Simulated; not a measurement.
## Electronic structure of Li4ZrO3 in real space

```
Li Zr O
1.0
     3.05235    0.00000    0.00000
    -1.52618    2.64341    0.00000
     0.00000    0.00000   15.97783
Li Zr O
8 2 6
Direct
  0.66667 0.33333 0.53954
  0.33333 0.66667 0.46046
  0.00000 0.00000 0.37938
  0.00000 0.00000 0.62062
  0.66667 0.33333 0.96046
  0.33333 0.66667 0.03954
  0.00000 0.00000 0.12062
  0.00000 0.00000 0.87938
  0.33333 0.66667 0.75000
  0.66667 0.33333 0.25000
  0.66667 0.33333 0.65804
  0.33333 0.66667 0.34196
  0.00000 0.00000 0.50000
  0.66667 0.33333 0.84196
  0.33333 0.66667 0.15804
  0.00000 0.00000 0.00000
```

Space group P6₃/mmc; a generated structure, not necessarily the stable one; changed on purpose from its base cell (volume × 0.88, shape and atoms relaxed); computed pressure about 19 GPa in this cell.

Method: DFT PBE, scalar-relativistic, plane waves, PAW.

The density is the valence pseudo-density of a PAW calculation; it isn't the true density close to the nuclei.

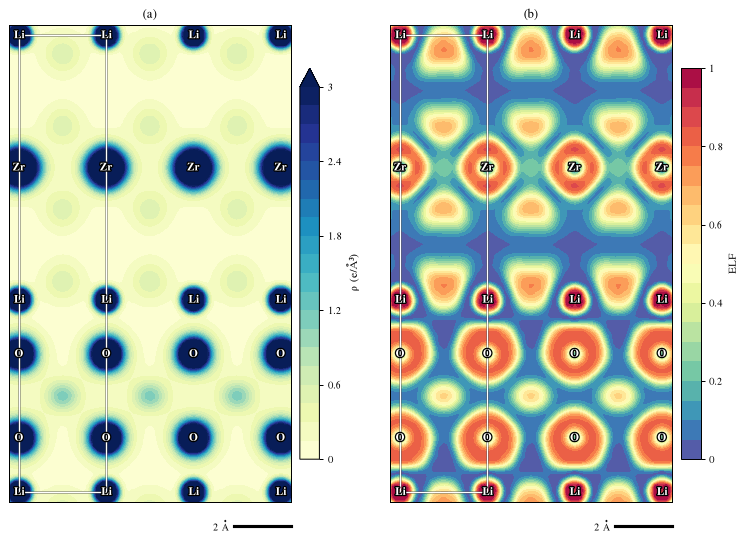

Figure 1. (a) valence pseudo-density; (b) ELF on the (010) plane of the conventional cell.

### What does the map show?

- The plane passes through Li, Zr and O nuclei.
- Atoms just off the plane (Li, 0.9 Å away, Zr, 0.9 Å away and O, 0.9 Å away) can leave unmarked features too.
- Zr–Zr (3.05 Å): the density is about 0.23 e/Å³ at the midpoint; the ELF is about 0.25 at the midpoint: no shared electron pair shows on this line.
- Between the atoms the lowest density in this plane is 0.03 e/Å³.
- The features right at Li and Zr lie inside the PAW spheres, where the map follows smoothed inner orbitals and isn't to be read closely.

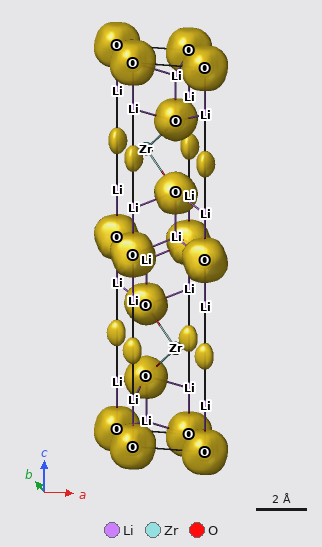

Figure 2. Isosurface of the ELF at 0.7 (yellow), seen slightly off an axis. Core shells and regions of very low density are left out. Sticks mark near contacts.

### What do the ELF domains correspond to?

At this value the surface marks out six regions wrapped around O (the valence shell of each) and two pockets between the atoms, centred on no nucleus (multi-centre or interstitial), counted in one cell of 16 atoms. Any copies at cell faces, edges or corners count once.


Li–O (1.86 Å): the ELF peaks at about 0.80 in the valence shell of O, 0.7 Å from its nucleus, and falls to about 0.05 next to Li: a largely ionic contact. Zr–O (2.29 Å): the ELF peaks at about 0.80 in the valence shell of O, 0.6 Å from its nucleus, and drops to about 0.10 between the two atoms; no shared electron pair shows on this line.

### Does the calculation give a band gap?

It is gapped, with a Kohn–Sham gap of 1.2 eV on the k-point mesh, an upper bound to the gap of this method.

The PBE fixed-volume relaxation behind this (16 atoms in its input) needed 95 s of wall time on one thread of Intel Xeon Platinum 8259CL (Skylake/Cascade Lake), with a peak memory of 0.61 GiB. Launch command: `dft run input.yaml --threads 1 --pin off --max-ram 2560MiB --backend cpu --events-out ev --progress --plain --runs-dir out`. The host was shared, and the program was a development build.
